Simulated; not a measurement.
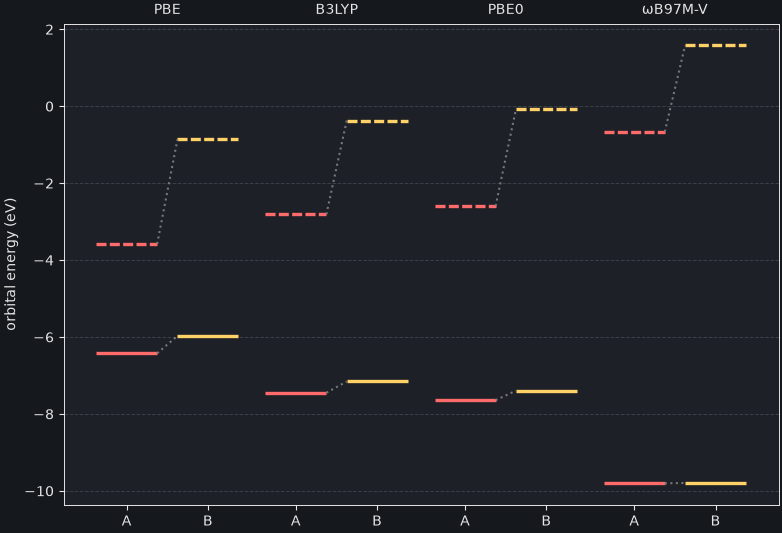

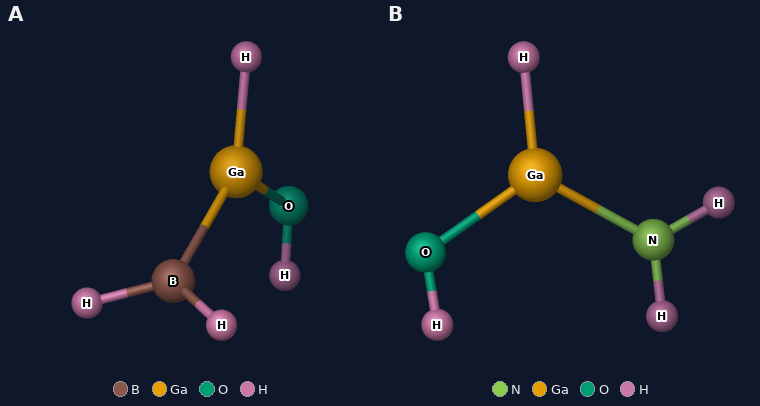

One change: A, GaBH₄O (SMILES [BH2][GaH][OH]), becomes B, GaNH₄O (SMILES [NH2][GaH][OH]). BH₂ on Ga is replaced by NH₂. HOMO (solid) and LUMO (dashed) computed in def2-TZVPP at PBE0-D4/def2-TZVP geometries, both minima by their frequencies, gas phase. Empty levels above zero depend strongly on the basis.

> What does the change do to HOMO and LUMO?

PBE: the HOMO rises by 0.45 eV, the LUMO rises by 2.72 eV, and the separation goes from 2.84 to 5.11 eV. B3LYP: the HOMO rises by 0.29 eV, the LUMO rises by 2.44 eV, and the separation goes from 4.64 to 6.78 eV. PBE0: the HOMO rises by 0.25 eV, the LUMO rises by 2.51 eV, and the separation goes from 5.05 to 7.31 eV. ωB97M-V: the HOMO hardly moves, the LUMO rises by 2.24 eV, and the separation goes from 9.14 to 11.38 eV.

> Do the functionals agree on the effect?

They agree on the direction for both levels; the HOMO shift lies between 0.01 and 0.45 eV and the LUMO shift between 2.24 and 2.72 eV, while the separations themselves differ by up to 6.3 eV between functionals.
